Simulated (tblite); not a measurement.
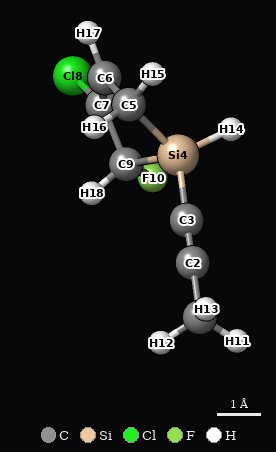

Starting structure of C7H8ClFSi. A ball-and-stick model, seen from a free direction.

Level of theory: GFN2-xTB geometry optimisation, gas phase in tblite 0.8.0.

```xyz
18

C     3.9405   -0.6352   -0.0253
C     2.5161   -0.3895   -0.3912
C     1.3836   -0.2133   -0.6748
Si   -0.3420    0.0558   -1.1260
C    -1.0379    1.5752   -0.2927
C    -2.4284    1.1052   -0.1473
C    -2.6779   -0.1388   -0.0596
Cl   -4.3282   -0.7893    0.1408
C    -1.5181   -1.0760   -0.1339
F    -1.8043   -2.2284   -0.7970
H     4.3824   -1.3761   -0.7242
H     3.9388   -1.0588    0.9989
H     4.5231    0.3042   -0.0540
H    -0.6215   -0.0138   -2.5482
H    -0.9478    2.4821   -0.9411
H    -0.6000    1.7390    0.7195
H    -3.2495    1.8836   -0.1034
H    -1.1377   -1.2196    0.8831
```

**Where does the relaxation end?**

The atom that moves furthest after the best rigid fit is Cl8 (1.35 Å). By element the largest moves are Cl 1.35 Å, H 1.04 Å, F 0.98 Å, C 0.43 Å, Si 0.27 Å. Some distances before and after: C6–C7 1.272 → 1.325 Å, C7–Cl8 1.785 → 1.732 Å, C6–H17 1.132 → 1.080 Å, C1–C2 1.491 → 1.443 Å. Bond angles that change, for instance: F10–C9–H18 114.5° → 105.1°, Si4–C9–C7 97.6° → 103.6°, Si4–C9–H18 110.3° → 116.1°. Among other motions, torsion angles change about Si4–C9 by about 40°, Si4–C5 by about 40°, C7–C9 by about 30°. Over 94 geometry steps the energy falls by 60.4 kJ/mol. Cost: 3.4 s on 1 thread of AMD EPYC, on a shared host.

Final geometry:

```xyz
18

C     3.7917   -0.6328    0.2706
C     2.4714   -0.4016   -0.2630
C     1.3648   -0.2051   -0.7025
Si   -0.3162    0.0754   -1.3975
C    -1.1391    1.6454   -0.6815
C    -2.2216    1.1260    0.2130
C    -2.4212   -0.1822    0.2854
Cl   -3.6407   -0.8832    1.2962
C    -1.5724   -1.1078   -0.5285
F    -2.3499   -1.7769   -1.4713
H     4.3165   -1.3644   -0.3428
H     3.7208   -1.0100    1.2903
H     4.3588    0.2975    0.2745
H    -0.3939   -0.0676   -2.8498
H    -1.5749    2.2948   -1.4429
H    -0.4529    2.2688   -0.1062
H    -2.8109    1.8267    0.7850
H    -1.1392   -1.8966    0.0946
```

After the run, drawn alike:

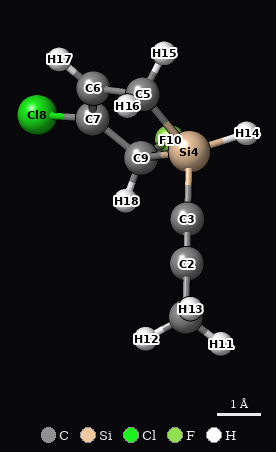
